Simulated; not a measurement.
A series of calculations on CH₆F₂N₂Si

**1. Relaxation**

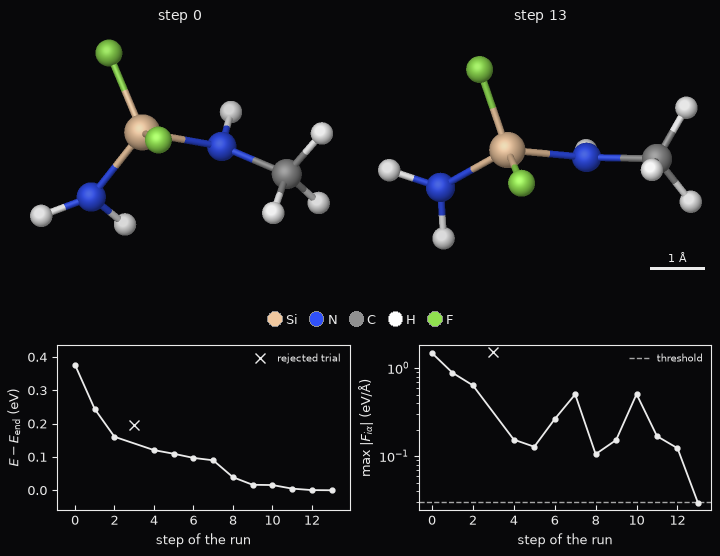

First and last geometry of a relaxation of CH$_{6}$F$_{2}$N$_{2}$Si, with the history of the run. Style: ball-and-stick. Shown at a tilt.

The run was meant to prepare an end point of a later path (reaction) calculation, from a guessed geometry; whether the relaxed structure still is that end point isn't judged here.

These are results of RKS PBE0-D4/def2-SVP, not measurements.

The input:
```yaml
crystal:
  periodic: [false, false, false]
  atoms:
    - { symbol: Si, position_ang: [0.007367, 1.103764, 0.361504] }
    - { symbol: "N", position_ang: [0.243114, -0.646114, 0.448564] }
    - { symbol: C, position_ang: [-0.756195, -1.585037, -0.024475] }
    - { symbol: "N", position_ang: [1.152102, 1.472442, -0.803471] }
    - { symbol: H, position_ang: [1.494018, 0.568819, -1.117275] }
    - { symbol: F, position_ang: [0.223813, 1.877054, 1.759516] }
    - { symbol: F, position_ang: [-1.522535, 1.440292, -0.033638] }
    - { symbol: H, position_ang: [0.779846, -0.98876, 1.236079] }
    - { symbol: H, position_ang: [-1.541626, -1.849153, 0.705565] }
    - { symbol: H, position_ang: [-0.270203, -2.519284, -0.343378] }
    - { symbol: H, position_ang: [-1.268754, -1.177661, -0.906521] }
    - { symbol: H, position_ang: [1.459154, 2.303638, -1.28247] }
basis:
  gaussian: { orbitals: def2-SVP }
hamiltonian:
  xc: pbe0
  dispersion: d4
relax:
  f_tol: 0.03
  max_steps: 50
```

Run as
```bash
dft run input.yaml --threads 2 --pin off --max-ram 3072MiB --backend cpu --events-out ev --progress --plain --runs-dir out
```

Read the history and describe the run.

It converged. Over 12 accepted moves (13 points after the start) the energy falls by 0.377 eV. The largest force component goes from 1.5 to 0.03 eV/Å. The line search rejected the trial step at point 3 of the run, counted from 0. The atom that moves furthest after the best rigid fit is H11 (0.95 Å). By element the largest moves are H 0.95 Å, F 0.82 Å, N 0.38 Å, C 0.35 Å, Si 0.34 Å. Among the contacts that change: Si1–N2 1.768 → 1.693 Å, Si1–N4 1.674 → 1.694 Å, Si1–F6 1.612 → 1.620 Å, Si1–F7 1.616 → 1.621 Å. Among the angles between lasting bonds that change: Si1–N4–H5 104.4° → 121.9°, Si1–N4–H12 136.1° → 120.7°, N2–Si1–N4 99.3° → 110.5°. Among other motions, groups turn about Si1–N2 by about 50°, Si1–N4 by about 40°. The run took 26 s on 2 threads of Intel(R) Xeon(R) 6975P-C (Granite Rapids), on a shared host, peak memory 0.31 GiB.

**2. Relaxation**

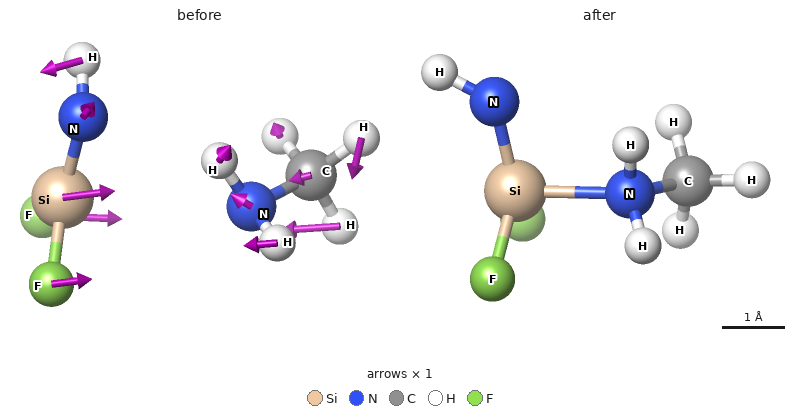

The structure of CH₆F₂N₂Si before (left) and after (right) a relaxation, at one scale. The purple arrows give the displacements, at their true length.

A ball-and-stick model, seen face on.

The run was meant to prepare an end point of a later path (reaction) calculation, from a guessed geometry; whether the relaxed structure still is that end point isn't judged here.

The calculation used RKS PBE0-D4/def2-SVP. Set-up: no spin polarisation; force threshold 0.03 eV/Å; at most 50 steps.

**Describe what moved and what it gained.**

Over 17 accepted moves (18 points after the start) the energy falls by 35.4 kcal/mol. The largest force component goes from 0.67 to 0.014 eV/Å. The line search rejected the trial step at point 12 of the run, counted from 0. The largest move after the best rigid fit is that of an F atom, 1.30 Å. Largest moves by element: F 1.30 Å, H 1.00 Å, Si 0.87 Å, N 0.42 Å, C 0.39 Å. Some distances before and after: C–Si 4.099 → 2.893 Å, N–Si 3.097 → 1.913 Å, F–Si 1.593 → 1.633 Å, C–N 1.445 → 1.471 Å. New bonds form, among them: N–Si (3.10 → 1.91 Å). Among the angles between lasting bonds that change: N–Si–F 133.9° → 127.6°, N–Si–F 121.5° → 127.0°, Si–N–H 122.1° → 127.3°. Among other motions, groups turn about N–Si by about 80°. The run took 35 s on 2 threads of Intel(R) Xeon(R) 6975P-C (Granite Rapids), with other jobs on the host, peak memory 0.29 GiB.

Limits of the set-up: the start holds two separate molecules, 2.3 Å apart at their closest, whose relative position is a soft coordinate.

**3. Path**

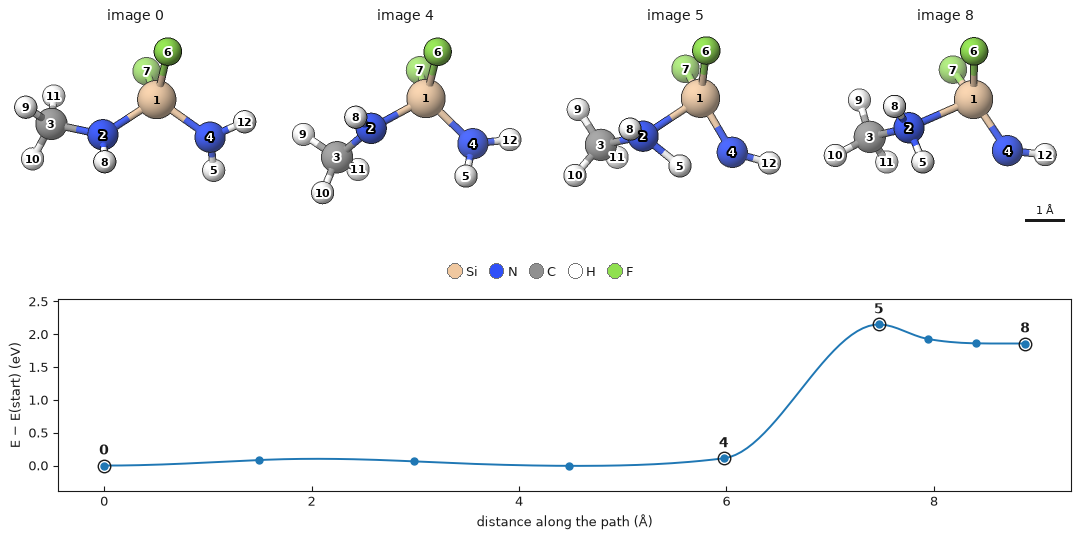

A nudged-elastic-band calculation for CH6F2N2Si. Images are numbered from 0 (start) to 8 (end). The picture is a ball-and-stick view, seen from a free direction.

All numbers below come from RKS PBE0-D4/def2-SVP. Set-up: 7 movable images; climbing image; force threshold 0.05 eV/Å; iteration limit 60; starting path through a guess of the saddle point.

Describe the mechanism and the energy profile.

The path has more than one stage, and so few images may leave a stage unresolved. Breaking: N4–H5 (1.01 → 1.45 at the top → 2.38 Å). Forming: N2–H5 (3.10 → 1.23 at the top → 1.03 Å). The energy climbs by 2.15 eV to image 5 and then falls by 0.29 eV, so the end point sits at +1.86 eV. Image 3 lies below both ends, at 0.00 eV, which points to an intermediate minimum that so few images don't resolve. The profile has 2 maxima (images 1, 5) with a dip at image 3 (0.00 eV), so the process runs in steps. The band converged in 26 iterations. The largest component of the band force went from 6 to 0.044 eV/Å. The climbing image converged on the top of the path. Its vibrational analysis gives one imaginary mode (1257i cm⁻¹), as a transition state must have.

Cost: 5.2 min on 2 threads of Intel(R) Xeon(R) 6975P-C (Granite Rapids), on a shared host, peak memory 0.31 GiB.
